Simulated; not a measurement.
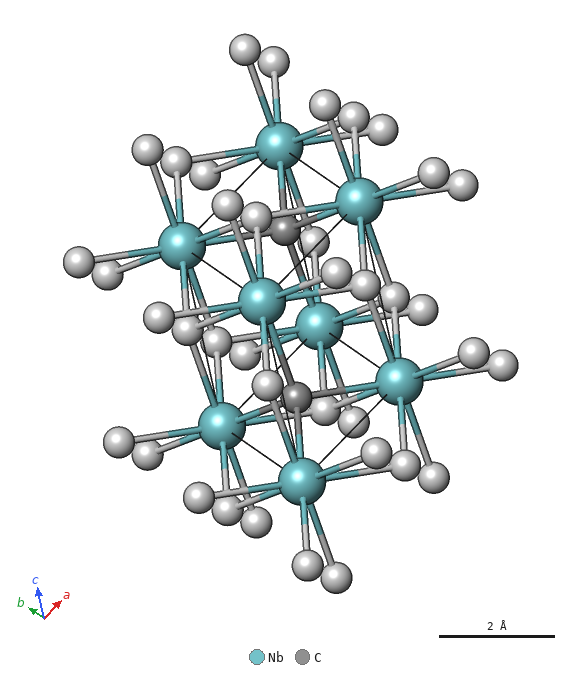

Crystal structure, ball-and-stick style, seen slightly off an axis. The simulation cell is outlined; an atom on or near a face, edge or corner is repeated at each equivalent position. Outside the box, the atoms bonded to those within are drawn, in fainter colours.

```
CELL_PARAMETERS angstrom
0.00000 2.29764 2.29764
2.29764 0.00000 2.29764
2.29764 2.29764 0.00000
ATOMIC_POSITIONS crystal
Nb 0.00000 0.00000 0.00000
C 0.25000 0.25000 0.25000
C 0.75000 0.75000 0.75000
```

Results below were computed with DFT, PAW plane waves, HSE06; the settings were cutoff 420 eV, k-points on a 4×4×4 grid, Fermi-Dirac smearing of 0.1 eV, no spin polarisation. The pressure of the cell is 142 GPa.

### What does a Bader analysis give?

Nb +1.92 e; C -0.96 e.

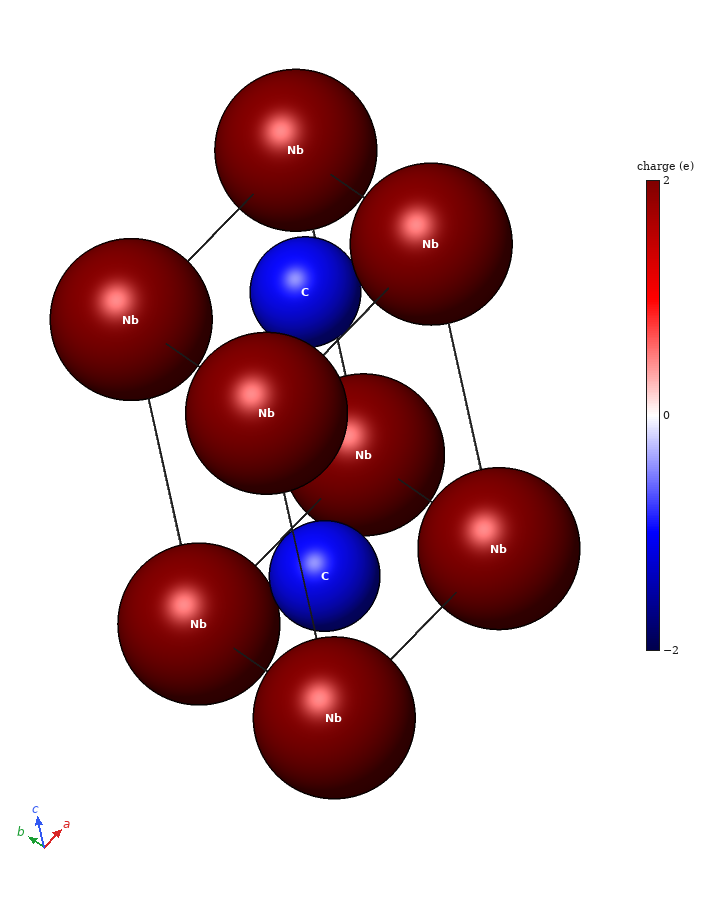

The atoms coloured by those charges.

The geometry is that of a generated cell, made by putting these elements into a known structure type (the compound may or may not exist in this form), without relaxation. It was the input of a calculation with the program.

At this level of theory the cell isn't at rest (compressed, at 142 GPa), so its distances can differ from those at equilibrium, the more so the softer the solid.

The run behind this (3 atoms in its input) needed 20 s of wall time on 2 threads (processor not recorded). The command was `dft run input.yaml --threads 2 --pin off --max-ram 5120MiB --backend cpu --events-out ev --progress --plain --runs-dir out`. The program was a development build.
